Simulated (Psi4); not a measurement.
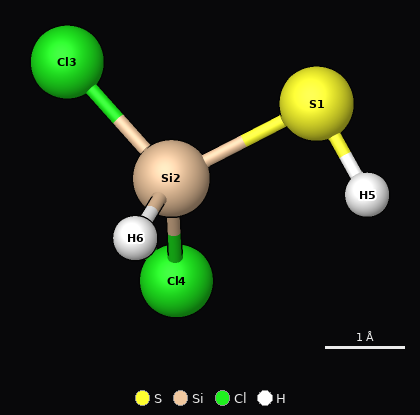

The structure (ball-and-stick view, seen at a tilt; atoms are numbered from 1 in the order of the input).

**SiH2SCl2: single-point calculation**

SiH2SCl2, computed with MP2/def2-TZVP, RHF (Psi4 1.11).

The geometry comes from this level: PBE0-D4/def2-TZVP.

What the program printed:
```
Psi4 1.11 release

  //>>>>>>>>>>>>>>>>>>>>>>>>>>>>>>>>>>>//
  //    Guess SCF, def2-sv_p_ Basis    //
  //<<<<<<<<<<<<<<<<<<<<<<<<<<<<<<<<<<<//

   => Loading Basis Set <=

    Name: DEF2-SV_P_
    Role: ORBITAL
    Keyword: BASIS

         ---------------------------------------------------------
                           SCF Castup computation
         ---------------------------------------------------------
                                   SCF
                              RHF Reference
                        1 Threads,   1525 MiB Core
         ---------------------------------------------------------

  ==> Geometry <==

    Molecular point group: c1
    Full point group: C1

    Geometry (in Angstrom), charge = 0, multiplicity = 1:

       Center              X                  Y                   Z               Mass
    ------------   -----------------  -----------------  -----------------  -----------------
         S           -1.381653473501     1.202600785135    -0.804326712880    31.972071174400
         SI           0.396446526499     0.343200785135    -0.052226712880    27.976926534650
         CL           0.018646526499    -0.091599214865     1.900273287120    34.968852682000
         CL           0.907646526499    -1.357199214865    -1.060526712880    34.968852682000
         H           -0.871353473501     1.343600785135    -2.041726712880     1.007825032230
         H            1.557546526499     1.247600785135    -0.129126712880     1.007825032230

  Running in c1 symmetry.

  Rotational constants: A =      0.08267  B =      0.07785  C =      0.04313 [cm^-1]
  Rotational constants: A =   2478.51374  B =   2333.74797  C =   1292.90074 [MHz]
  Nuclear repulsion =  338.953449621392451

  Charge       = 0
  Multiplicity = 1
  Electrons    = 66
  Nalpha       = 33
  Nbeta        = 33

  ==> Algorithm <==

  SCF Algorithm Type is DF.
  DIIS enabled.
  MOM disabled.
  Fractional occupation disabled.
  Guess Type is SAD.
  Energy threshold   = 1.00e-08
  Density threshold  = 1.00e-08
  Integral threshold = 1.00e-12

  ==> Primary Basis <==

  Basis Set: DEF2-SV_P_
    Blend: DEF2-SV_P_
    Number of shells: 36
    Number of basis functions: 76
    Number of Cartesian functions: 80
    Spherical Harmonics?: true
    Max angular momentum: 2

   => Loading Basis Set <=

    Name: (DEF2-SV_P_ AUX)
    Role: JKFIT
    Keyword: DF_BASIS_SCF

  ==> Integral Setup <==

  DFHelper Memory: AOs need 0.026 GiB; user supplied 1.118 GiB.
  SCF_SUBTYPE=INCORE selected. In-core MEM_DF algorithm will be used.
  Using in-core AOs.

  ==> MemDFJK: Density-Fitted J/K Matrices <==

    J tasked:                   Yes
    K tasked:                   Yes
    wK tasked:                   No
    Memory [MiB]:              1144
    Algorithm:                 Core
    Schwarz Cutoff:           1E-12
    Mask sparsity (%):       3.5319
    Fitting Condition:        1E-10

   => Auxiliary Basis Set <=

  Basis Set: (DEF2-SV_P_ AUX)
    Blend: DEF2-UNIVERSAL-JKFIT
    Number of shells: 164
    Number of basis functions: 548
    Number of Cartesian functions: 660
    Spherical Harmonics?: true
    Max angular momentum: 4

  Minimum eigenvalue in the overlap matrix is 1.0855561072E-02.
  Reciprocal condition number of the overlap matrix is 2.7438455606E-03.
    Using symmetric orthogonalization.

  ==> Pre-Iterations <==

  SCF Guess: Superposition of Atomic Densities via on-the-fly atomic UHF (no occupation information).

   -------------------------
    Irrep   Nso     Nmo
   -------------------------
     A         76      76
   -------------------------
    Total      76      76
   -------------------------

  ==> Iterations <==

                           Total Energy        Delta E     RMS |[F,P]|

   @DF-RHF iter SAD: -1606.05432521843181   -1.60605e+03   0.00000e+00
   @DF-RHF iter   1: -1606.19318370080100   -1.38858e-01   3.34990e-03 DIIS/ADIIS
   @DF-RHF iter   2: -1606.23554448561799   -4.23608e-02   1.42140e-03 DIIS/ADIIS
   @DF-RHF iter   3: -1606.24298457716327   -7.44009e-03   3.26042e-04 DIIS/ADIIS
   @DF-RHF iter   4: -1606.24368881307100   -7.04236e-04   8.15857e-05 DIIS
   @DF-RHF iter   5: -1606.24373650893040   -4.76959e-05   2.03222e-05 DIIS
   @DF-RHF iter   6: -1606.24374003603043   -3.52710e-06   4.09000e-06 DIIS
   @DF-RHF iter   7: -1606.24374018480967   -1.48779e-07   1.19559e-06 DIIS
   @DF-RHF iter   8: -1606.24374019925881   -1.44491e-08   2.64849e-07 DIIS
   @DF-RHF iter   9: -1606.24374019993070   -6.71889e-10   7.16248e-08 DIIS
   @DF-RHF iter  10: -1606.24374019998368   -5.29781e-11   1.82383e-08 DIIS
   @DF-RHF iter  11: -1606.24374019998550   -1.81899e-12   3.66906e-09 DIIS
  Energy and wave function converged.

  ==> Post-Iterations <==

    Orbital Energies [Eh]
    ---------------------

    Doubly Occupied:

       1A   -104.804099     2A   -104.803646     3A    -91.937375
       4A    -68.866272     5A    -10.569079     6A    -10.568563
       7A     -8.976767     8A     -8.043587     9A     -8.043027
      10A     -8.040929    11A     -8.040892    12A     -8.040466
      13A     -8.040369    14A     -6.664329    15A     -6.663042
      16A     -6.660753    17A     -6.230521    18A     -4.341792
      19A     -4.341042    20A     -4.339528    21A     -1.132318
      22A     -1.100693    23A     -0.995179    24A     -0.711859
      25A     -0.596031    26A     -0.568308    27A     -0.553709
      28A     -0.519006    29A     -0.483219    30A     -0.482001
      31A     -0.468001    32A     -0.449504    33A     -0.402992

    Virtual:

      34A      0.142773    35A      0.151864    36A      0.173841
      37A      0.178768    38A      0.210813    39A      0.301808
      40A      0.428613    41A      0.469209    42A      0.486262
      43A      0.500795    44A      0.528997    45A      0.593316
      46A      0.635881    47A      0.679218    48A      0.705428
      49A      0.742621    50A      0.798002    51A      0.832247
      52A      0.878590    53A      0.906685    54A      0.925339
      55A      0.965561    56A      0.990043    57A      0.999220
      58A      1.012238    59A      1.019860    60A      1.023887
      61A      1.029157    62A      1.038968    63A      1.045580
      64A      1.112699    65A      1.134427    66A      1.178818
      67A      1.219020    68A      1.235655    69A      1.242585
      70A      1.265657    71A      1.307026    72A      1.315268
      73A      1.336836    74A      1.448106    75A      1.636776
      76A      1.643719

    Final Occupation by Irrep:
              A
    DOCC [    33 ]
    NA   [    33 ]
    NB   [    33 ]

  @DF-RHF Final Energy: -1606.24374019998550

   => Energetics <=

    Nuclear Repulsion Energy =            338.9534496213924513
    One-Electron Energy =               -2897.4365848570400885
    Two-Electron Energy =                 952.2393950356622554
    Total Energy =                      -1606.2437401999854956

Computation Completed

  //>>>>>>>>>>>>>>>>>>>>>>>>>>>>>>>>>>>//
  //                SCF                //
  //<<<<<<<<<<<<<<<<<<<<<<<<<<<<<<<<<<<//

   => Loading Basis Set <=

    Name: DEF2-TZVP
    Role: ORBITAL
    Keyword: BASIS

         ---------------------------------------------------------
                                   SCF
                              RHF Reference
                        1 Threads,   1525 MiB Core
         ---------------------------------------------------------

  ==> Geometry <==

    Molecular point group: c1
    Full point group: C1

    Geometry (in Angstrom), charge = 0, multiplicity = 1:

       Center              X                  Y                   Z               Mass
    ------------   -----------------  -----------------  -----------------  -----------------
         S           -1.381653473501     1.202600785135    -0.804326712880    31.972071174400
         SI           0.396446526499     0.343200785135    -0.052226712880    27.976926534650
         CL           0.018646526499    -0.091599214865     1.900273287120    34.968852682000
         CL           0.907646526499    -1.357199214865    -1.060526712880    34.968852682000
         H           -0.871353473501     1.343600785135    -2.041726712880     1.007825032230
         H            1.557546526499     1.247600785135    -0.129126712880     1.007825032230

  Running in c1 symmetry.

  Rotational constants: A =      0.08267  B =      0.07785  C =      0.04313 [cm^-1]
  Rotational constants: A =   2478.51374  B =   2333.74797  C =   1292.90074 [MHz]
  Nuclear repulsion =  338.953449621392451

  Charge       = 0
  Multiplicity = 1
  Electrons    = 66
  Nalpha       = 33
  Nbeta        = 33

  ==> Algorithm <==

  SCF Algorithm Type is DF.
  DIIS enabled.
  MOM disabled.
  Fractional occupation disabled.
  Guess Type is SAD.
  Energy threshold   = 1.00e-08
  Density threshold  = 1.00e-08
  Integral threshold = 1.00e-12

  ==> Primary Basis <==

  Basis Set: DEF2-TZVP
    Blend: DEF2-TZVP
    Number of shells: 60
    Number of basis functions: 160
    Number of Cartesian functions: 180
    Spherical Harmonics?: true
    Max angular momentum: 3

   => Loading Basis Set <=

    Name: (DEF2-TZVP AUX)
    Role: JKFIT
    Keyword: DF_BASIS_SCF

  Computing basis projection from DEF2-SV_P_ to DEF2-TZVP

  ==> Integral Setup <==

  DFHelper Memory: AOs need 0.107 GiB; user supplied 1.118 GiB.
  SCF_SUBTYPE=INCORE selected. In-core MEM_DF algorithm will be used.
  Using in-core AOs.

  ==> MemDFJK: Density-Fitted J/K Matrices <==

    J tasked:                   Yes
    K tasked:                   Yes
    wK tasked:                   No
    Memory [MiB]:              1144
    Algorithm:                 Core
    Schwarz Cutoff:           1E-12
    Mask sparsity (%):       4.8047
    Fitting Condition:        1E-10

   => Auxiliary Basis Set <=

  Basis Set: (DEF2-TZVP AUX)
    Blend: DEF2-UNIVERSAL-JKFIT
    Number of shells: 164
    Number of basis functions: 548
    Number of Cartesian functions: 660
    Spherical Harmonics?: true
    Max angular momentum: 4

  Minimum eigenvalue in the overlap matrix is 3.2645924704E-03.
  Reciprocal condition number of the overlap matrix is 6.6592113123E-04.
    Using symmetric orthogonalization.

  ==> Pre-Iterations <==

  SCF Guess: Orbitals guess was supplied from a previous computation.

   -------------------------
    Irrep   Nso     Nmo
   -------------------------
     A        160     160
   -------------------------
    Total     160     160
   -------------------------

  ==> Iterations <==

                           Total Energy        Delta E     RMS |[F,P]|

   @DF-RHF iter   0: -1606.72112859274876   -1.60672e+03   1.21263e-02
   @DF-RHF iter   1: -1606.81486404932457   -9.37355e-02   3.82702e-04 DIIS/ADIIS
   @DF-RHF iter   2: -1606.81617782593912   -1.31378e-03   1.35260e-04 DIIS/ADIIS
   @DF-RHF iter   3: -1606.81640072301980   -2.22897e-04   4.27240e-05 DIIS
   @DF-RHF iter   4: -1606.81642933416811   -2.86111e-05   6.32306e-06 DIIS
   @DF-RHF iter   5: -1606.81643055990867   -1.22574e-06   1.66668e-06 DIIS
   @DF-RHF iter   6: -1606.81643063875617   -7.88475e-08   4.00399e-07 DIIS
   @DF-RHF iter   7: -1606.81643064380637   -5.05020e-09   1.04626e-07 DIIS
   @DF-RHF iter   8: -1606.81643064414948   -3.43107e-10   3.69596e-08 DIIS
   @DF-RHF iter   9: -1606.81643064421542   -6.59384e-11   8.05713e-09 DIIS
  Energy and wave function converged.

  ==> Post-Iterations <==

    Orbital Energies [Eh]
    ---------------------

    Doubly Occupied:

       1A   -104.844000     2A   -104.842610     3A    -91.971059
       4A    -68.880820     5A    -10.574056     6A    -10.572634
       7A     -8.977898     8A     -8.040672     9A     -8.039620
      10A     -8.039604    11A     -8.039221    12A     -8.038205
      13A     -8.038171    14A     -6.659048    15A     -6.658419
      16A     -6.657595    17A     -6.220769    18A     -4.328236
      19A     -4.327684    20A     -4.326601    21A     -1.133401
      22A     -1.103207    23A     -0.993012    24A     -0.711510
      25A     -0.593997    26A     -0.567487    27A     -0.554023
      28A     -0.519947    29A     -0.485512    30A     -0.484589
      31A     -0.470408    32A     -0.450921    33A     -0.402838

    Virtual:

      34A      0.124710    35A      0.128010    36A      0.144454
      37A      0.146301    38A      0.191894    39A      0.252650
      40A      0.257383    41A      0.268828    42A      0.281724
      43A      0.298318    44A      0.326657    45A      0.341082
      46A      0.346126    47A      0.362172    48A      0.390254
      49A      0.439877    50A      0.457110    51A      0.469377
      52A      0.493261    53A      0.503696    54A      0.513316
      55A      0.530573    56A      0.548760    57A      0.575536
      58A      0.592894    59A      0.604488    60A      0.627745
      61A      0.663754    62A      0.691853    63A      0.699367
      64A      0.720352    65A      0.732845    66A      0.771871
      67A      0.819696    68A      0.825509    69A      0.851843
      70A      0.874756    71A      0.884750    72A      0.907282
      73A      0.947903    74A      1.000445    75A      1.125417
      76A      1.190566    77A      1.196308    78A      1.204887
      79A      1.260007    80A      1.336382    81A      1.366166
      82A      1.381393    83A      1.401176    84A      1.405561
      85A      1.461669    86A      1.470345    87A      1.488356
      88A      1.518795    89A      1.621579    90A      1.643868
      91A      1.708300    92A      1.761541    93A      1.779742
      94A      1.789387    95A      1.806602    96A      1.835010
      97A      1.881291    98A      1.912498    99A      1.990089
     100A      2.024317   101A      2.062603   102A      2.076355
     103A      2.094935   104A      2.102920   105A      2.113179
     106A      2.125298   107A      2.150455   108A      2.172878
     109A      2.173777   110A      2.198081   111A      2.213655
     112A      2.229099   113A      2.261645   114A      2.271688
     115A      2.316518   116A      2.333933   117A      2.376740
     118A      2.393400   119A      2.393954   120A      2.397370
     121A      2.417750   122A      2.455109   123A      2.463904
     124A      2.506844   125A      2.523653   126A      2.537079
     127A      2.542283   128A      2.544598   129A      2.573406
     130A      2.600411   131A      2.619743   132A      2.646523
     133A      2.656485   134A      2.714907   135A      2.741754
     136A      2.859896   137A      2.883144   138A      2.922669
     139A      2.936066   140A      2.958163   141A      3.081247
     142A      3.205544   143A      3.224743   144A      3.328103
     145A      6.716239   146A      6.819198   147A      6.833246
     148A      9.565814   149A      9.648080   150A      9.805595
     151A     11.175888   152A     11.494657   153A     11.505061
     154A     11.506572   155A     11.538717   156A     11.857510
     157A     12.123818   158A     19.414336   159A     25.577173
     160A     25.765461

    Final Occupation by Irrep:
              A
    DOCC [    33 ]
    NA   [    33 ]
    NB   [    33 ]

  @DF-RHF Final Energy: -1606.81643064421542

   => Energetics <=

    Nuclear Repulsion Energy =            338.9534496213924513
    One-Electron Energy =               -2898.4442112988990630
    Two-Electron Energy =                 952.6743310332911960
    Total Energy =                      -1606.8164306442154157

Computation Completed

Properties will be evaluated at   0.000000,   0.000000,   0.000000 [a0]

Properties computed using the SCF density matrix

 Multipole Moments:

 ------------------------------------------------------------------------------------
     Multipole            Electronic (a.u.)      Nuclear  (a.u.)        Total (a.u.)
 ------------------------------------------------------------------------------------

 L = 1.  Multiply by 2.5417464519 to convert [e a0] to [Debye]
 Dipole X            :          0.4417408           -0.2324916            0.2092492
 Dipole Y            :         -3.3854515            3.7946680            0.4092165
 Dipole Z            :          2.3854601           -2.8262046           -0.4407445
 Magnitude           :                                                    0.6367881

 ------------------------------------------------------------------------------------

	total time  =          3 seconds =       0.05 minutes

  //>>>>>>>>>>>>>>>>>>>>>>>>>>>>>>>>>>>//
  //               DFMP2               //
  //<<<<<<<<<<<<<<<<<<<<<<<<<<<<<<<<<<<//

   => Loading Basis Set <=

    Name: (DEF2-TZVP AUX)
    Role: RIFIT
    Keyword: DF_BASIS_MP2

	 --------------------------------------------------------
	                          DF-MP2
	      2nd-Order Density-Fitted Moller-Plesset Theory
	              RMP2 Wavefunction,   1 Threads

	 --------------------------------------------------------

   => Auxiliary Basis Set <=

  Basis Set: (DEF2-TZVP AUX)
    Blend: DEF2-TZVP-RI
    Number of shells: 130
    Number of basis functions: 482
    Number of Cartesian functions: 616
    Spherical Harmonics?: true
    Max angular momentum: 4

	 --------------------------------------------------------
	                 NBF =   160, NAUX =   482
	 --------------------------------------------------------
	   CLASS    FOCC     OCC    AOCC    AVIR     VIR    FVIR
	   PAIRS      20      33      13     127     127       0
	 --------------------------------------------------------

	-----------------------------------------------------------
	 ==================> DF-MP2 Energies <====================
	-----------------------------------------------------------
	 Reference Energy          =   -1606.8164306442154157 [Eh]
	 Singles Energy            =      -0.0000000000000000 [Eh]
	 Same-Spin Energy          =      -0.1613328184255136 [Eh]
	 Opposite-Spin Energy      =      -0.4932255644842594 [Eh]
	 Correlation Energy        =      -0.6545583829097731 [Eh]
	 Total Energy              =   -1607.4709890271251425 [Eh]
	-----------------------------------------------------------
	 ================> DF-SCS-MP2 Energies <==================
	-----------------------------------------------------------
	 SCS Same-Spin Scale       =       0.3333333333333333 [-]
	 SCS Opposite-Spin Scale   =       1.2000000000000000 [-]
	 SCS Same-Spin Energy      =      -0.0537776061418379 [Eh]
	 SCS Opposite-Spin Energy  =      -0.5918706773811113 [Eh]
	 SCS Correlation Energy    =      -0.6456482835229492 [Eh]
	 SCS Total Energy          =   -1607.4620789277382755 [Eh]
	-----------------------------------------------------------

	total time  =          0 seconds =       0.00 minutes

    Psi4 run time: 0:00:03.40
```

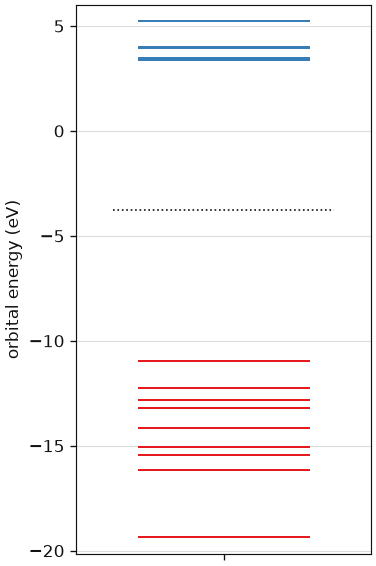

Orbital energies near the frontier (SCF reference); the dotted line parts filled from empty levels, and levels within 0.02 eV of each other stand side by side. Highest filled −10.96 eV, lowest empty 3.39 eV, 14.35 eV apart.

The run was set up as follows.

Input (job.inp):
```
memory 1600 MB

molecule geom {
  0 1
  S     -1.479200     0.743900    -0.447400
  Si     0.298900    -0.115500     0.304700
  Cl    -0.078900    -0.550300     2.257200
  Cl     0.810100    -1.815900    -0.703600
  H     -0.968900     0.884900    -1.684800
  H      1.460000     0.788900     0.227800
  units angstrom
  symmetry c1
}

set {
  basis def2-TZVP
  scf_type df
  num_frozen_docc 20
  basis_guess true
}

E, wfn = energy("mp2", return_wfn=True)
```

Launched with:
```bash
psi4 -i job.inp -o job.out -n 1
```

Results in brief:

- outcome: converged
- total energy: −1607.470989 hartree
- SCF energy: −1606.816431 hartree
- MP2 energy: −1607.470989 hartree
- correlation energy: −0.654558 hartree
- basis functions: 160
- HOMO of the SCF reference: −10.96 eV
- LUMO of the SCF reference: 3.39 eV
- hardware: 1 thread of Intel Xeon @ 2.90GHz (Ice Lake), 16 GiB of memory available, shared host
- wall time: 4.8 s
- peak memory: 0.36 GiB
